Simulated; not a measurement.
**GeF: single-point calculation**

System: GeF, multiplicity 2.
Method: r2SCAN/def2-SVP, UKS.

The geometry was optimised with r2SCAN/def2-SVP.

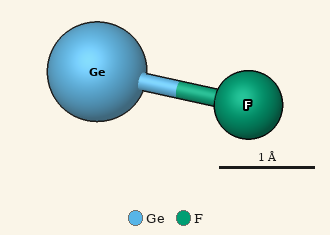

The input geometry (ball-and-stick view, seen at a tilt). Sticks mark near contacts.

Input:
```yaml
crystal:
  periodic: [false, false, false]
  atoms:
    - {symbol: Ge, position_ang: [1.440458, -0.614313, -1.395787]}
    - {symbol: F, position_ang: [0.968642, -1.986987, -0.402813]}
basis:
  gaussian: {orbitals: def2-SVP}
magnetization: {spin_polarized: true, initial_magnetization: 1}
hamiltonian: {xc: r2scan}
```

Hardware: 1 thread of Arm Neoverse V1, 24 GiB of memory available, shared host.

Run as:
```bash
dft run input.yaml --threads 1 --pin off --max-ram 3480MiB --events-out events.jsonl --progress --plain --runs-dir runs
```

Output:
```
Functional definition: r2SCAN
  name "r2SCAN"
  parameter k0 = 0.174
  parameter k1 = 0.065
  parameter a1 = 4.9479
  exchange = r2scan_x(k0 = k0, k1 = k1, a1 = a1)
  correlation = r2scan_c
499 factors; their error is unknown
mean field evaluation 1: about -59222.0431 eV, gradient 2.5e1 eV
mean field evaluation 2: about -59188.0107 eV, gradient 9.9e1 eV
mean field evaluation 4: about -59223.9793 eV, gradient 2.8e0 eV
mean field evaluation 8: about -59223.9642 eV, gradient 2.8e-2 eV
mean field evaluation 16: about -59223.8254 eV, gradient 3.4e0 eV
mean field -59223.96422796 eV, -2176.4405419328 hartree, gradient 3.4e-5 eV, S^2 0.755090; 3 other end points of the search recorded, 0 dependent functions left out
reference -59223.96423605 eV, -2176.4405422301 hartree; 21, 20 occupied and 25, 26 virtual orbitals, 499 factors
Total energy: -59223.96423605 eV, -2176.4405422301 hartree
```

Results in brief:

- outcome: converged
- total energy: −2176.440542 hartree
- basis functions: 46
- ⟨S²⟩: 0.755
- SCF solution under orbital rotations: stable
- wall time: 3.3 s
- peak memory: 0.11 GiB
